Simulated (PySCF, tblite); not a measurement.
# CH7BrO2Si3: geometry, infrared bands and NMR shifts

Aim: predict the infrared bands and NMR shifts of CH7BrO2Si3 (`[SiH3]O[Si@@H]1O[SiH2][C@H]1Br`).

Computed with tblite 0.8.0 and PySCF 2.14.0, with density-fitted response routines of our own, on a single molecule in the gas phase. Atoms are numbered from 0 throughout.

## Step 1: The molecule as given

14 atoms, charge 0, multiplicity 1; geometry from: force field or distance geometry start.

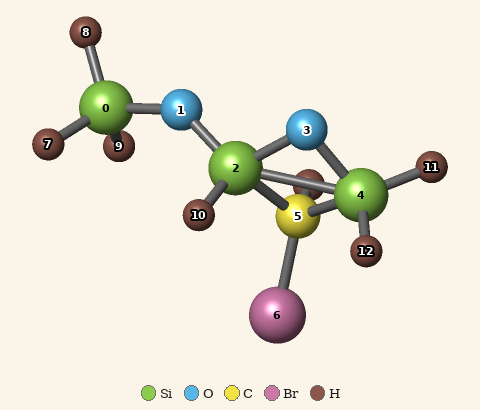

As it starts; silicon green, oxygen blue, carbon yellow, bromine pink, hydrogen brown, atoms numbered.

## Step 2: Geometry optimisation with GFN2-xTB

The job: settings as JSON, then the geometry in Å.

```
{"job": {"kind": "relax", "xc": "GFN2-xTB", "basis": "xTB"}, "charge": 0, "multiplicity": 1}
Si     2.814800     0.370900     0.270700
O      1.346900    -0.278300     0.693300
Si    -0.237900     0.098700     0.634000
O     -1.199400    -1.139100     1.177200
Si    -2.379500    -0.840800     0.054900
C     -1.064900    -0.065700    -1.075200
Br    -1.534300     1.573600    -1.939200
H      2.997700     1.674100     0.971700
H      3.906600    -0.559100     0.636500
H      2.810500     0.599300    -1.189300
H     -0.545900     1.356600     1.361900
H     -2.952300    -2.102700    -0.483700
H     -3.403000     0.102400     0.591400
H     -0.560000    -0.790300    -1.726300
```

The run is started by

```console
$ OMP_NUM_THREADS=1 python probes_run.py task.json out
```

This one command runs all jobs of the session in turn.

The log of the run:

```text
step      E/eV     max force
  0    -633.40197    2.251
  1    -633.53101    0.783
  2    -633.60423    0.594
  3    -633.63243    0.539
  4    -633.65723    0.397
  5    -633.67363    0.366
  6    -633.68687    0.223
  7    -633.69357    0.233
  8    -633.69971    0.201
  9    -633.70559    0.201
 10    -633.71178    0.241
 11    -633.71868    0.239
 12    -633.72613    0.261
 13    -633.73239    0.259
 14    -633.73643    0.173
 15    -633.73901    0.134
 16    -633.74100    0.129
 17    -633.74325    0.163
 18    -633.74607    0.190
 19    -633.74916    0.159
 20    -633.75260    0.222
 21    -633.75672    0.264
 22    -633.76115    0.231
 23    -633.76513    0.168
 24    -633.76886    0.153
 25    -633.77271    0.171
 26    -633.77646    0.204
 27    -633.78005    0.173
 28    -633.78348    0.159
 29    -633.78656    0.135
 30    -633.78919    0.149
 31    -633.79160    0.135
 32    -633.79416    0.123
 33    -633.79703    0.165
 34    -633.79983    0.149
 35    -633.80192    0.099
 36    -633.80324    0.100
 37    -633.80441    0.105
 38    -633.80612    0.195
 39    -633.80897    0.250
 40    -633.81404    0.232
 41    -633.81695    0.121
 42    -633.81853    0.100
 43    -633.81970    0.102
 44    -633.82161    0.134
 45    -633.82426    0.148
 46    -633.82683    0.120
 47    -633.82819    0.070
 48    -633.82881    0.078
 49    -633.82945    0.083
 50    -633.83053    0.086
 51    -633.83184    0.090
 52    -633.83297    0.079
 53    -633.83365    0.061
 54    -633.83407    0.045
 55    -633.83454    0.055
 56    -633.83515    0.070
 57    -633.83578    0.059
 58    -633.83627    0.054
 59    -633.83665    0.054
 60    -633.83706    0.052
 61    -633.83774    0.073
 62    -633.83869    0.106
 63    -633.83972    0.102
 64    -633.84046    0.056
 65    -633.84086    0.046
 66    -633.84112    0.042
 67    -633.84146    0.053
 68    -633.84204    0.067
 69    -633.84290    0.130
 70    -633.84403    0.181
 71    -633.84491    0.145
 72    -633.84407    0.204
 73    -633.84614    0.179
 74    -633.84664    0.050
 75    -633.84717    0.061
 76    -633.84541    0.247
 77    -633.84829    0.070
 78    -633.84892    0.078
 79    -633.84730    0.226
 80    -633.85049    0.059
 81    -633.85102    0.054
 82    -633.85163    0.068
 83    -633.85201    0.044
 84    -633.85233    0.041
 85    -633.85319    0.071
 86    -633.85431    0.058
 87    -633.85558    0.154
 88    -633.85777    0.094
 89    -633.86032    0.122
 90    -633.86237    0.094
 91    -633.86317    0.080
 92    -633.86375    0.075
 93    -633.86434    0.055
 94    -633.86499    0.075
 95    -633.86566    0.090
 96    -633.86624    0.069
 97    -633.86675    0.077
 98    -633.86729    0.051
 99    -633.86780    0.046
100    -633.86820    0.055
101    -633.86904    0.089
102    -633.87003    0.077
103    -633.87122    0.081
104    -633.87219    0.069
105    -633.87268    0.048
106    -633.87289    0.038
107    -633.87307    0.036
108    -633.87330    0.047
109    -633.87358    0.046
110    -633.87388    0.035
111    -633.87405    0.027
112    -633.87413    0.024
113    -633.87420    0.020
114    -633.87425    0.017
115    -633.87429    0.016
116    -633.87434    0.015
117    -633.87440    0.020
118    -633.87446    0.021
119    -633.87449    0.011
120    -633.87451    0.006
```

The steps of the relaxation: (not every step is listed)

| step | energy from step 0 (eV) | largest force (eV/Å) |
| --- | --- | --- |
| 0 | 0.0000 | 2.2507 |
| 1 | -0.1290 | 0.7832 |
| 2 | -0.2023 | 0.5941 |
| 3 | -0.2305 | 0.5388 |
| 4 | -0.2553 | 0.3966 |
| 5 | -0.2717 | 0.3662 |
| 6 | -0.2849 | 0.2226 |
| 7 | -0.2916 | 0.2327 |
| 8 | -0.2977 | 0.2015 |
| 18 | -0.3441 | 0.1899 |
| 28 | -0.3815 | 0.1590 |
| 38 | -0.4041 | 0.1948 |
| 48 | -0.4268 | 0.0776 |
| 58 | -0.4343 | 0.0545 |
| 68 | -0.4401 | 0.0674 |
| 78 | -0.4470 | 0.0776 |
| 88 | -0.4558 | 0.0944 |
| 98 | -0.4653 | 0.0514 |
| 108 | -0.4713 | 0.0473 |
| 115 | -0.4723 | 0.0163 |
| 116 | -0.4724 | 0.0150 |
| 117 | -0.4724 | 0.0202 |
| 118 | -0.4725 | 0.0208 |
| 119 | -0.4725 | 0.0112 |
| 120 | -0.4725 | 0.0060 |

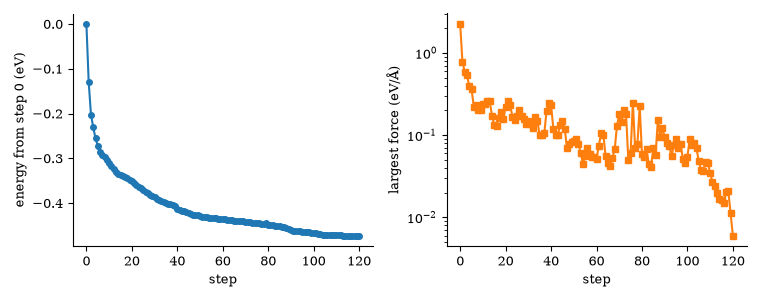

Energy and largest force along the relaxation.

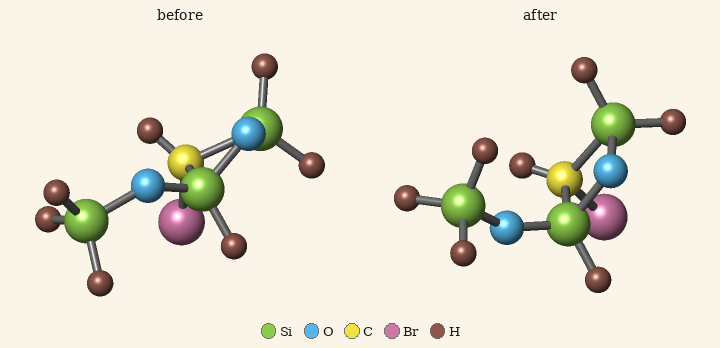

Before and after, at one scale.

Close pairs (by a distance rule), those that changed most:

| bond | before (Å) | after (Å) | change (Å) |
| --- | --- | --- | --- |
| Si2–Si4 | 2.409 | 2.579 | +0.170 |
| C5–Br6 | 1.912 | 1.954 | +0.042 |
| Si2–H10 | 1.486 | 1.444 | -0.041 |
| Si4–H12 | 1.492 | 1.451 | -0.041 |
| Si4–H11 | 1.487 | 1.454 | -0.033 |
| Si0–H7 | 1.491 | 1.460 | -0.031 |
| O1–Si2 | 1.630 | 1.601 | -0.029 |
| Si4–C5 | 1.899 | 1.928 | +0.029 |

The end geometry stands in the next job.

## Step 3: Vibrational analysis with GFN2-xTB

The job: settings as JSON, then the geometry in Å.

```
{"job": {"kind": "ir", "xc": "GFN2-xTB", "basis": "xTB"}, "charge": 0, "multiplicity": 1}
Si     2.700673    -0.062406     0.384084
O      1.302516     0.747985     0.149961
Si    -0.275459     0.900442     0.375527
O     -0.906160    -0.390868     1.213019
Si    -1.870842    -1.102662     0.068602
C     -1.322603     0.313421    -1.118991
Br    -2.767613     1.540872    -1.590450
H      3.446857     0.749385     1.341084
H      2.412963    -1.399555     0.896376
H      3.296580    -0.097018    -0.949335
H     -0.583283     2.145795     1.039478
H     -1.347816    -2.416625    -0.268106
H     -3.254199    -0.998879     0.493937
H     -0.832291     0.069639    -2.057352
```

The log of the run:

```text
mode    cm-1     km/mol
  1     -32.8      0.64
  2      13.1      0.26
  3      35.3      0.64
  4      88.0      4.96
  5     116.4      8.78
  6     129.9      3.85
  7     179.8      3.07
  8     287.4     20.37
  9     382.7      9.30
 10     435.4      0.27
 11     525.7     32.71
 12     553.4      6.23
 13     565.8     60.24
 14     589.0     53.05
 15     600.9     97.26
 16     614.9     44.32
 17     620.4     99.16
 18     671.4     14.35
 19     698.4    232.62
 20     741.1    186.80
 21     754.1    292.44
 22     772.1    111.32
 23     796.2    517.93
 24     799.9    441.15
 25     819.7    309.11
 26     842.2     32.25
 27     977.3     28.84
 28    1105.7    680.82
 29    1143.4     15.20
 30    2268.9    333.99
 31    2276.1    304.79
 32    2288.5     84.62
 33    2342.9    353.40
 34    2375.9    219.57
 35    2423.1    251.10
 36    2989.4      7.98
```

The strongest bands and the atoms that carry them (share of the mass-weighted mode):

| cm⁻¹ | km/mol | atoms |
| --- | --- | --- |
| 754 | 292.4 | H9 44 %, H7 40 % |
| 796 | 517.9 | O3 33 %, H9 14 %, H7 14 %, H8 11 % |
| 800 | 441.1 | C5 26 %, O3 16 %, Si4 15 %, Si2 14 % |
| 820 | 309.1 | O3 26 %, H9 16 %, H7 15 %, H8 12 % |
| 1106 | 680.8 | O1 73 %, Si2 16 % |
| 2269 | 334.0 | H8 56 %, H9 35 % |
| 2276 | 304.8 | H9 45 %, H7 40 %, H8 11 % |
| 2343 | 353.4 | H11 95 % |

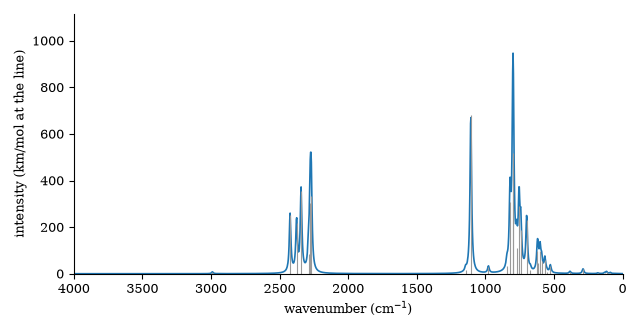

The infrared spectrum from these modes, unscaled. Lines are broadened to a width of 14 cm⁻¹ (Lorentzian).

## Step 4: Shielding tensors: PBE0/pcSseg-1

Same as in step 3 but for these lines:

```diff
@@ -1,2 +1,2 @@
-{"job": {"kind": "ir", "xc": "GFN2-xTB", "basis": "xTB"}, "charge": 0, "multiplicity": 1}
+{"job": {"kind": "nmr", "xc": "PBE0", "basis": "pcSseg-1"}, "charge": 0, "multiplicity": 1}
 Si     2.700673    -0.062406     0.384084
```

With the program's defaults for keys left out, this is: GIAO PBE0/pcSseg-1 NMR shielding, non-relativistic, gas phase.

The log of the run:

```text
coarse grid: 59416 points
cycle   1  E = -3634.1378458184  dE = -2.881e-01  |g| = 1.248e+00  |ddm| = 3.709e+00
cycle   2  E = -3633.7588832387  dE =  3.790e-01  |g| = 1.781e+00  |ddm| = 2.289e+00
cycle   3  E = -3634.3269648369  dE = -5.681e-01  |g| = 2.610e-01  |ddm| = 1.806e+00
cycle   4  E = -3634.3381578822  dE = -1.119e-02  |g| = 7.557e-02  |ddm| = 2.372e-01
cycle   5  E = -3634.3388891618  dE = -7.313e-04  |g| = 3.616e-02  |ddm| = 7.750e-02
cycle   6  E = -3634.3391739905  dE = -2.848e-04  |g| = 3.857e-03  |ddm| = 3.326e-02
cycle   7  E = -3634.3391769431  dE = -2.953e-06  |g| = 1.116e-03  |ddm| = 4.995e-03
final grid: 120080 points
cycle   8  E = -3634.3391215712  dE =  1.957e-07  |g| = 1.480e-03  |ddm| = 2.285e-03
cycle   9  E = -3634.3391208586  dE =  7.126e-07  |g| = 2.299e-03  |ddm| = 3.130e-03
cycle  10  E = -3634.3391220707  dE = -1.212e-06  |g| = 1.852e-04  |ddm| = 1.971e-03
cycle  11  E = -3634.3391220784  dE = -7.655e-09  |g| = 1.293e-05  |ddm| = 2.109e-04
cycle  12  E = -3634.3391220784  dE = -2.365e-11  |g| = 4.326e-06  |ddm| = 1.570e-05
converged SCF energy = -3634.3391220784

GIAO shielding tensors (ppm)
atom      isotropic    diamagn.    paramagn.     s11        s22        s33       span
  0 Si     389.996     879.583    -489.586    354.669    361.351    453.969     99.299
  1 O      272.687     400.693    -128.006    229.458    270.521    318.084     88.626
  2 Si     368.846     880.647    -511.801    345.735    367.664    393.138     47.403
  3 O      222.131     400.320    -178.189    130.610    244.309    291.473    160.863
  4 Si     344.896     880.952    -536.056    311.858    342.442    380.388     68.530
  5 C      151.327     259.466    -108.138    124.723    158.187    171.072     46.349
  6 Br    2451.022    3120.435    -669.414   2080.014   2238.961   3034.091    954.078
  7 H       26.469      28.244      -1.775     22.685     24.697     32.026      9.341
  8 H       26.418      30.047      -3.629     22.602     25.816     30.836      8.234
  9 H       26.538      29.226      -2.688     22.801     25.098     31.715      8.915
 10 H       26.579      28.884      -2.305     22.640     25.198     31.900      9.260
 11 H       26.044      30.311      -4.268     22.668     23.790     31.673      9.005
 12 H       26.394      29.148      -2.754     23.160     25.064     30.959      7.799
 13 H       28.497      32.624      -4.126     21.541     28.928     35.022     13.481
```

It took 31 s on 1 thread of Arm Neoverse V2, shared host; peak memory 0.84 GiB.

The references, computed at this level on geometries of the same kind, shield at (ppm): ¹H TMS 31.72, ¹³C TMS 186.9, ²⁹Si TMS 349.2, ¹⁷O H2O 336.1, ⁷⁹Br HBr 2622. Their shielding less the atom's gives the shift. The references are single molecules in the gas phase, so shifts against H2O, NH3, PH3, H3PO4 or CFCl3 are not on the usual liquid scales and can be off by tens of ppm. Atoms listed in one row are averaged.

| atoms | environment | σ (ppm) | δ (ppm) | δ scaled to CDCl3 |
| --- | --- | --- | --- | --- |
| C5 | sp3 CH bonded to Br and 2 Si | 151.3 | 35.6 | 18.0 |
| H11 |  | 26.04 | 5.67 | – |
| H12 |  | 26.39 | 5.32 | – |
| H7, H8, H9 | hydrogen on a silicon bonded to O | 26.48 | 5.24 | – |
| H10 |  | 26.58 | 5.14 | – |
| H13 | hydrogen on an sp3 CH bonded to Br and 2 Si | 28.50 | 3.22 | 3.14 |
| Si4 |  | 344.9 | 4.3 | – |
| Si2 |  | 368.8 | -19.7 | – |
| Si0 | silicon bonded to O, 3 H | 390.0 | -40.8 | – |
| O3 | oxygen bonded to 2 Si, in a 4-membered ring | 222.1 | 113.9 | – |
| O1 | oxygen bonded to 2 Si | 272.7 | 63.4 | – |
| Br6 | bromine bonded to C | 2451 | 171 | – |

The scaled column applies a straight-line fit of computed shieldings to shifts measured in CDCl3, with any fitted terms for Cl, Br or S neighbours (root-mean-square error 0.16 ppm for H, 1.9 ppm for C).

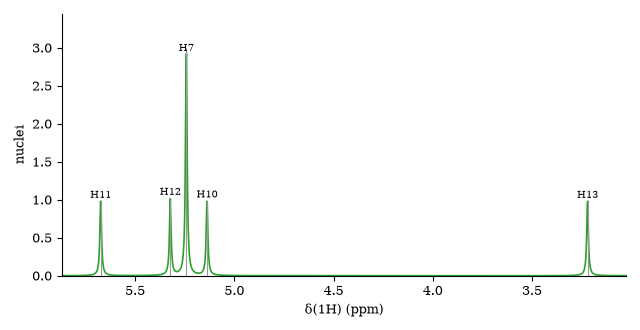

¹H lines at the computed shifts, without couplings. Lines are broadened to a width of 0.01 ppm (Lorentzian).

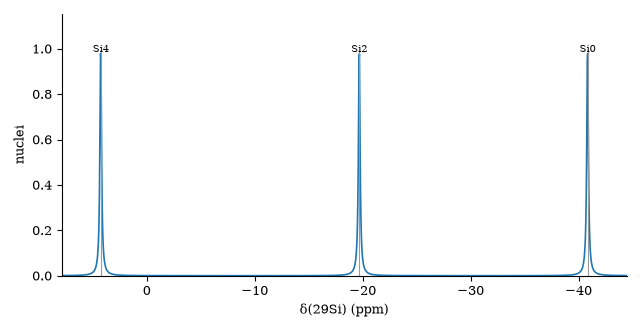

²⁹Si lines at the computed shifts, without couplings. Lines are broadened to a width of 0.18 ppm (Lorentzian).

The run also stored atomic charges by several schemes (e):

| atoms | Mulliken | IAO | Hirshfeld | ESP fit |
| --- | --- | --- | --- | --- |
| Si0 | 0.72 | 0.89 | 0.41 | 0.63 |
| O1 | -0.72 | -0.87 | -0.30 | -0.50 |
| Si2 | 1.17 | 1.33 | 0.47 | 1.00 |
| O3 | -0.71 | -0.91 | -0.34 | -0.61 |
| Si4 | 0.85 | 1.01 | 0.41 | 0.84 |
| C5 | -0.76 | -0.75 | -0.20 | -0.87 |
| Br6 | -0.14 | -0.05 | -0.06 | -0.05 |

ESP fit charges:

Si0 0.63; O1 -0.50; Si2 1.00; O3 -0.61; Si4 0.84; C5 -0.87; Br6 -0.05; H7 -0.12; H8 -0.11; H9 -0.12; H10 -0.14; H11 -0.13; H12 -0.12; H13 0.32

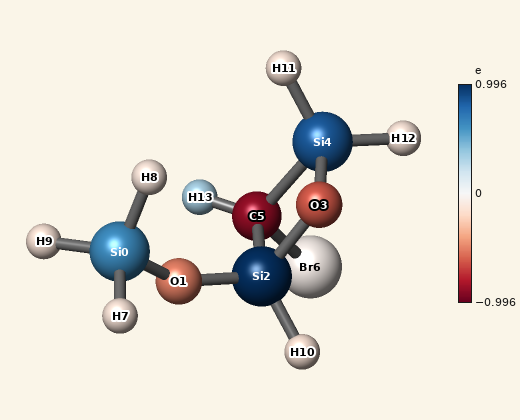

ESP fit charges, as colours on the atoms.

Mayer bond orders: Si0–O1 0.88, O1–Si2 1.01, Si2–O3 0.93, O3–Si4 0.95, Si4–C5 0.85, C5–Br6 0.98, C5–Si2 0.79.

Ring of atoms Si2, O3, Si4, C5: NICS(0) -4.1, NICS(1) -2.0, NICS(1)zz 0.6 ppm (means of both faces).

## Step 5: Results

```
                                                              quantity                             value
                             strongest single infrared mode (GFN2-xTB)             1106 cm⁻¹, 681 km/mol
                                          zero-point energy (GFN2-xTB)                     46.9 kcal/mol
                                ¹³C shifts against TMS (PBE0/pcSseg-1)                          35.6 ppm
¹H shifts against TMS (PBE0/pcSseg-1, means over atoms taken as alike)  5.67, 5.32, 5.24, 5.14, 3.22 ppm
                               ²⁹Si shifts against TMS (PBE0/pcSseg-1)             4.3, -19.7, -40.8 ppm
                                ¹⁷O shifts against H2O (PBE0/pcSseg-1)                   113.9, 63.4 ppm
                               ⁷⁹Br shifts against HBr (PBE0/pcSseg-1)                           171 ppm
```

In words: Over 120 steps the energy fell by 0.473 eV; of the close pairs, Si2–Si4 changed most, 2.409 to 2.579 Å. The lowest mode is imaginary (33i cm⁻¹), so the xTB geometry is not a minimum. The strongest single mode, at 1106 cm⁻¹, moves mainly O1. Unscaled tight-binding wavenumbers are off by several per cent, some by more. Its intensities can rank the bands wrongly. C5 stands next to heavy halogen, whose spin-orbit shielding this run leaves out, so the computed shift lies too far downfield, most of all for carbon beside Br or I. At PBE0/pcSseg-1: The widest tensor belongs to Br6: span 954 ppm, with a paramagnetic part of -669 ppm. Spin-orbit coupling is left out, which matters for shieldings and couplings at and beside the heavy atoms.
